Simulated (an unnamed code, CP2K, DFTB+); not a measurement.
# Running twisted fluorographene monolayer on bilayer, 38.21° (84 atoms) with CP2K, part 2 of 2

Aim: run twisted fluorographene monolayer on bilayer, 38.21° (84 atoms) in CP2K and see how near its forces come to a plane-wave reference.

Program: CP2K 2026.2; the method stands at each step. Banners, paths, timers and routine set-up lines are dropped from the logs unmarked, and long logs keep their key lines alone; longer cuts are marked.

So far. Step 2 (PBE, DZVP-MOLOPT-SR, 600/50 Ry, OT DIIS): Forces lie 11 % from the reference's; the SCF took 79 steps. Step 3 (PBE, DZVP-MOLOPT-SR, 600/30 Ry, OT DIIS): Against the first run (11 %), the force difference from the reference is 11 % (129 SCF steps against 79): the change moves forces by 1.8 meV/Å r.m.s., so most of the difference comes from elsewhere.

### Step 4. Relaxation (PBE, SZV-MOLOPT-SR, 420/40 Ry, OT DIIS)

Method: Kohn-Sham DFT, PBE, GTH-PBE pseudopotentials, Gaussian and plane waves, SZV-MOLOPT-SR-GTH, orbital transformation.

Input file input.inp:

```
&GLOBAL
  PROJECT cell
  RUN_TYPE GEO_OPT
  PRINT_LEVEL LOW
&END GLOBAL
&MOTION
  &GEO_OPT
    OPTIMIZER LBFGS
    MAX_ITER 50
    MAX_FORCE 1.0E-03
    RMS_FORCE 6.7E-04
    MAX_DR 6.0E-3
    RMS_DR 3.0E-3
  &END GEO_OPT
  &PRINT
    &TRAJECTORY
    &END TRAJECTORY
    &FORCES ON
    &END FORCES
    &RESTART OFF
    &END RESTART
    &RESTART_HISTORY OFF
    &END RESTART_HISTORY
  &END PRINT
&END MOTION
&FORCE_EVAL
  METHOD QS
  &DFT
    BASIS_SET_FILE_NAME BASIS_MOLOPT
    POTENTIAL_FILE_NAME GTH_POTENTIALS
    &MGRID
      CUTOFF 420
      REL_CUTOFF 40
    &END MGRID
    &QS
      EPS_DEFAULT 1.0E-10
    &END QS
    &SCF
      SCF_GUESS ATOMIC
      EPS_SCF 1.0E-05
      MAX_SCF 30
      &OT
        MINIMIZER DIIS
        PRECONDITIONER FULL_SINGLE_INVERSE
      &END OT
      &OUTER_SCF
        EPS_SCF 1.0E-05
        MAX_SCF 8
      &END OUTER_SCF
      &PRINT
        &RESTART OFF
        &END RESTART
        &PROGRAM_RUN_INFO
          &EACH
            GEO_OPT 20
          &END EACH
        &END PROGRAM_RUN_INFO
      &END PRINT
    &END SCF
    &XC
      &XC_FUNCTIONAL PBE
      &END XC_FUNCTIONAL
    &END XC
    &PRINT
      &MULLIKEN OFF
      &END MULLIKEN
    &END PRINT
  &END DFT
  &SUBSYS
    &CELL
      A 6.87900 0.00000 0.00000
      B -3.43950 5.95739 0.00000
      C 0.00000 0.00000 31.44000
    &END CELL
    &TOPOLOGY
      COORD_FILE_NAME structure.xyz
      COORD_FILE_FORMAT XYZ
    &END TOPOLOGY
    &KIND C
      BASIS_SET SZV-MOLOPT-SR-GTH-q4
      POTENTIAL GTH-PBE-q4
    &END KIND
    &KIND F
      BASIS_SET SZV-MOLOPT-SR-GTH-q7
      POTENTIAL GTH-PBE-q7
    &END KIND
  &END SUBSYS
&END FORCE_EVAL
```

Input file structure.xyz:

```xyz
84

C 0.54691 1.44151 9.96522
C 1.43572 0.23055 9.38578
F 0.49133 1.34429 11.14705
F 1.50609 0.19481 7.99299
C -0.04065 3.91138 9.98251
C 0.96217 2.81785 9.51532
F -0.05538 3.98585 11.32343
F 1.02800 2.84763 8.00557
C 2.92547 0.53408 9.92215
C 0.45897 5.36618 9.41125
F 2.96626 0.67610 11.24703
F 0.44906 5.43076 8.01311
C 2.48604 3.25744 9.93535
C 3.47830 2.06650 9.44772
F 2.46137 3.10309 11.24514
F 3.43867 2.01467 8.03795
C 1.94325 5.70182 9.88631
C 3.01431 4.43432 9.44080
F 1.96413 5.70283 11.17189
F 2.94910 4.45756 8.03764
[... 60 atom lines left out ...]
C 4.41408 3.16320 22.06271
C 3.92106 4.47847 21.57947
F 4.46027 3.13990 23.48977
F 3.88681 4.51040 20.16059
```

Started as:

```bash
$ OMP_NUM_THREADS=1 mpirun -np 4 cp2k.psmp -i input.inp > output.txt
```

Numbers of over 12 decimals in the logs are rounded to 6 here.

The program printed:

```text
CP2K| version string:                                       CP2K version 2026.2
 CP2K| Input file name                                                 input.inp
 GLOBAL| Basis set file name                                        BASIS_MOLOPT
 GLOBAL| Potential file name                                      GTH_POTENTIALS
 GLOBAL| Run type                                                        GEO_OPT
 GLOBAL| Total number of message passing processes                             4
 GLOBAL| Number of threads for this process                                    1
 TOTAL NUMBERS AND MAXIMUM NUMBERS
  Total number of            - Atomic kinds:                                   2
                             - Atoms:                                         84
                             - Shell sets:                                    84
                             - Shells:                                       168
                             - Primitive Cartesian functions:                420
                             - Cartesian basis functions:                    336
[... lines left out ...]
 OPT| Convergence limit for maximum step size                       0.0060000000
 OPT| Maximum step size is converged                                         YES
[... lines left out ...]
 OPT| Convergence limit for RMS step size                           0.0030000000
 OPT| RMS step size is converged                                             YES
[... lines left out ...]
 OPT| Convergence limit for maximum gradient                        0.0010000000
 OPT| Maximum gradient is converged                                          YES
[... lines left out ...]
 OPT| Convergence limit for RMS gradient                            0.0006700000
 OPT| RMS gradient is converged                                              YES
[... lines left out ...]
 ***                    GEOMETRY OPTIMIZATION COMPLETED                      ***
 write_final_structure: Optimization converged, writing XYZ file gladly:
  cell-FINAL-1_24.xyz
 write_final_structure: Optimization converged, writing CIF file gladly:
  cell-FINAL-1_24.cif
 write_final_structure: Done!
                    Reevaluating energy at the minimum
 Extrapolation method: ASPC
 Number of electrons:                                                        462
 Number of occupied orbitals:                                                231
 Number of molecular orbitals:                                               231
 Number of orbital functions:                                                336
 Number of independent orbital functions:                                    336
 SCF WAVEFUNCTION OPTIMIZATION
  ----------------------------------- OT ---------------------------------------
  Minimizer      : DIIS                : direct inversion
                                         in the iterative subspace
                                         using   7 DIIS vectors
                                         safer DIIS on
  Preconditioner : FULL_SINGLE_INVERSE : inversion of
                                         H + eS - 2*(Sc)(c^T*H*c+const)(Sc)^T
  Precond_solver : DEFAULT
  stepsize       :    0.08000000                  energy_gap     :    0.08000000
  eps_taylor     :   0.10000E-15                  max_taylor     :             4
  ----------------------------------- OT ---------------------------------------
  Step     Update method      Convergence         Total energy    Change
[...]
4 OT DIIS     0.80E-01     0.00002405     -1253.9918361622 -1.04E-05
     5 OT DIIS     0.80E-01     0.00000936     -1253.9918383911 -2.23E-06
  *** SCF run converged in     5 steps ***
  Electronic density on regular grids:       -461.9999991276        0.0000008724
  Core density on regular grids:              461.9999999829       -0.0000000171
  Total charge density on r-space grids:        0.0000008553
  Total charge density g-space grids:           0.0000008553
  Overlap energy of the core charge distribution:               1.97971e-07
  Self energy of the core charge distribution:              -3261.192507
  Core Hamiltonian energy:                                    937.545562
  Hartree energy:                                            1337.988173
  Exchange-correlation energy:                               -268.333066
  Total energy:                                             -1253.991838
  outer SCF iter =    1 RMS gradient =   0.94E-05 energy =      -1253.9918383911
  outer SCF loop converged in   1 iterations or    5 steps
 ENERGY| Total FORCE_EVAL ( QS ) energy [hartree]          -1253.991838
```

This basis is small, so path and final geometry are those of the cheap level.

The steps of the relaxation (22 of 26):

```csv
step,energy less that of the first step (eV)
0,0.0000
1,-22.1921
2,-26.3527
4,-28.9346
5,-29.0784
6,-29.1596
7,-29.2205
8,-29.2268
10,-29.3033
11,-29.3264
12,-29.3632
13,-29.3860
14,-29.3980
15,-29.4095
17,-29.4334
18,-29.4432
19,-29.4530
20,-29.4641
21,-29.4732
23,-29.4858
24,-29.4874
25,-29.4873
```

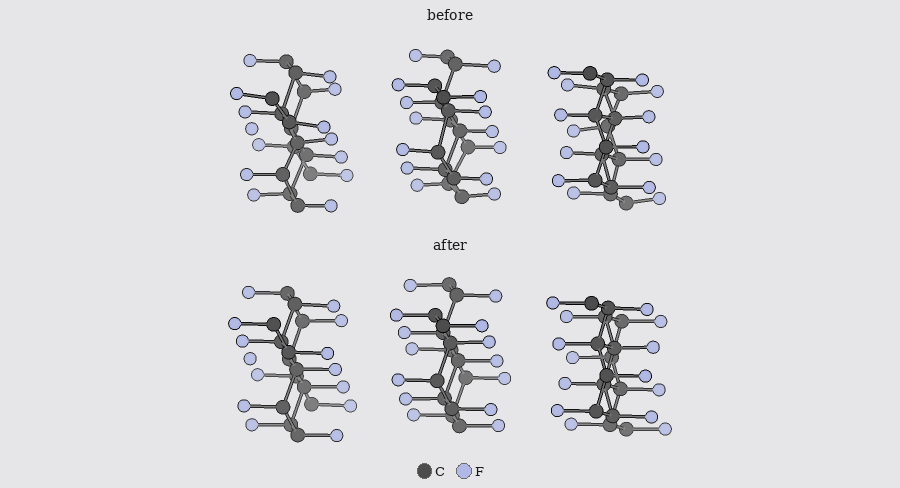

Before and after, at one scale.

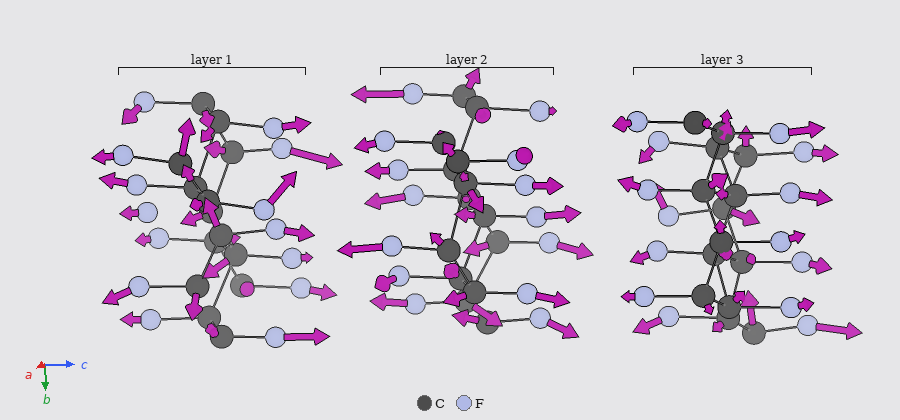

Displacements in the relaxation, exaggerated, the mean shift taken out; the longest in the cell stands for 0.23 Å.

The atoms that moved most (Å, the mean shift of all atoms taken out):

```csv
atom,dx,dy,dz,length
F3,0.001,0.058,0.224,0.232
F48,-0.001,0.005,-0.227,0.227
F67,0.023,0.024,0.201,0.204
F19,0.016,-0.006,0.198,0.199
F44,0.024,0.017,-0.194,0.196
F52,-0.022,0.033,-0.177,0.181
F23,-0.029,-0.136,0.113,0.179
C22,-0.084,-0.151,0.022,0.174
```

### Step 5. Local order at the end (PBE, SZV-MOLOPT-SR, 420/40 Ry, OT DIIS)

Normalised to the volume that the atoms fill. Pair distribution functions g(r), in bins of 0.2 Å:

```csv
r (Å),total,C-C,C-F,F-F
1.40,0.86,0.00,1.73,0.00
1.60,2.74,8.30,1.33,0.00
1.80,0.00,0.00,0.00,0.00
2.00,0.00,0.00,0.00,0.00
2.20,0.00,0.00,0.00,0.00
2.40,1.67,0.00,3.33,0.00
2.60,3.08,6.08,0.05,6.12
2.80,0.06,0.00,0.00,0.24
3.00,3.03,2.25,4.56,0.76
3.20,0.06,0.00,0.00,0.23
3.40,0.04,0.00,0.00,0.15
3.60,0.80,0.00,1.60,0.02
3.80,0.43,0.00,0.00,1.73
4.00,0.78,2.58,0.00,0.54
4.20,0.07,0.00,0.13,0.04
4.40,1.64,0.52,2.46,1.12
4.60,1.10,1.50,0.32,2.26
4.80,1.23,0.00,2.16,0.59
5.00,0.28,0.00,0.48,0.17
5.20,1.18,1.52,0.19,2.83
5.40,1.34,1.40,1.84,0.30
5.60,0.21,0.01,0.38,0.06
5.80,0.89,0.26,1.56,0.16
6.00,0.57,0.67,0.57,0.44
6.20,0.46,0.56,0.37,0.52
6.40,0.64,0.42,0.46,1.24
6.60,0.53,1.30,0.20,0.43
6.80,1.86,2.60,1.34,2.16
```

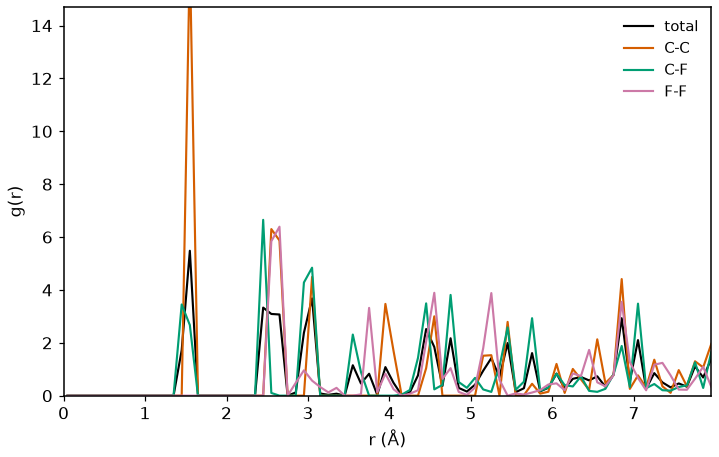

Pair distribution functions, with peaks cut at 14.

Bonds by pair of elements; cutoffs follow the first minimum of g(r), held within bounds set by covalent radii, and pairs that aren't listed don't count as bonded:

```csv
pair A-B,cutoff (Å),bonds,mean length (Å),spread (Å),shortest (Å),B about A,A about B
C-C,1.85,63,1.57,0.002,1.56,3,3
C-F,1.62,42,1.5,0.002,1.50,1,1
```

How many atoms have how many bonded neighbours:

```csv
element,mean,1,4
C,4,0,42
F,1,42,0
```

### Step 6. Side by side

Differences are against the plane-wave reference, forces as r.m.s. over components; share is that over the reference's r.m.s. force, slope the least-squares factor from reference forces to these. Total energies of different programs have different zeros and aren't compared.

```csv
run,"Δ force, r.m.s. (meV/Å)",share (%),slope,Δ gap (eV),cores,CPU time,memory (GiB)
reference,-,-,-,-,4,35 s,1.5
"CP2K PBE, DZVP-MOLOPT-SR, 600/50 Ry, OT DIIS",254,10.5,1.062,0.0896,4,-,-
"CP2K PBE, DZVP-MOLOPT-SR, 600/30 Ry, OT DIIS (coarse)",254,10.5,1.062,0.0895,4,-,-
```

Rows marked coarse were listed beforehand as settings not expected to be converged; some can still land near the reference.

CPU time is summed over cores on a shared host, where runs went side by side, so it is rough. Memory under MPI is the largest rank's times the ranks.

Mean charges by element (e), by run and scheme:

```csv
run,scheme,C,F
reference,Löwdin,+0.28,-0.21
"CP2K PBE, DZVP-MOLOPT-SR, 600/50 Ry, OT DIIS",Mulliken,+0.07,-0.07
"CP2K PBE, DZVP-MOLOPT-SR, 600/50 Ry, OT DIIS",Hirshfeld,+0.06,-0.06
```

The reference's Löwdin charges lack the electrons that the projection spills, 0.038 e an atom on average.

Within one program, basis, potentials and functional, energies share a zero. Each run against its twin at the usual cutoff or grid and solver:

```csv
run,twin,Δ energy (meV/atom),"Δ force, r.m.s. (meV/Å)"
"CP2K PBE, DZVP-MOLOPT-SR, 600/30 Ry, OT DIIS","DZVP-MOLOPT-SR, 600/50 Ry, OT DIIS",-0.165,1.82
```

Further runs of this program without a result: CP2K PBE, DZVP-MOLOPT-SR, 210/50 Ry, OT DIIS (cut off at its time limit); CP2K PBE, SZV-MOLOPT-SR, 600/50 Ry, OT DIIS (cut off at its time limit).

### Step 7. What came out

| Item | Value |
| --- | --- |
| nearest in forces | a tie at 11 % of 2 runs: CP2K PBE, DZVP-MOLOPT-SR, 600/50 Ry, OT DIIS; CP2K PBE, DZVP-MOLOPT-SR, 600/30 Ry, OT DIIS (coarse) |
| energy change in the relaxation (PBE, SZV-MOLOPT-SR, 420/40 Ry, OT DIIS) | -351 meV/atom |
| r.m.s. displacement (PBE, SZV-MOLOPT-SR, 420/40 Ry, OT DIIS) | 0.1202 Å |

What this shows: The PBE run in local orbitals, coarse settings apart, differs by 11 % (CP2K PBE, DZVP-MOLOPT-SR, 600/50 Ry, OT DIIS); basis, grid and potentials can all enter. CP2K PBE, DZVP-MOLOPT-SR, 600/30 Ry, OT DIIS needed 129 SCF steps. Runs with settings chosen to be coarse differ by 11 % (CP2K PBE, DZVP-MOLOPT-SR, 600/30 Ry, OT DIIS), their programs' other errors included. At the same functional, the gap of these runs lies 0.09 eV above the reference's 2.00 eV. These are spacings on the run's k-points, which needn't hold the band edges. Charges hang on scheme and program or settings: among these rows the mean for C runs from +0.06 to +0.28 e. The relaxation (PBE, SZV-MOLOPT-SR, 420/40 Ry, OT DIIS): from the first step to the last the energy fell by 29.487 eV, and the largest move was 0.23 Å (F3 and 1 other atom alike). The cell is under 6 Å thick along two periodic directions, so every atom has periodic images of itself close by, which move with it and show among its neighbours and in g(r). The reference's PBE has no dispersion term, which matters for the binding between molecules or layers. The electronic-structure runs sample only Γ, in a cell whose shortest periodic width is 6 Å.

[Also dropped from logs without a mark: logging warnings of Python, and SIESTA's first energy breakdown and zero terms.]

[Logs are printed without paths, hosts, clocks, repeated set-up lines and the standing remarks that a program may print on its own settings, such as how far it seeks lower states.]

[Hosts, paths, dates, database ids (printed as entryN), source tags and the programs' standing remarks are cut or masked in the printed files.]
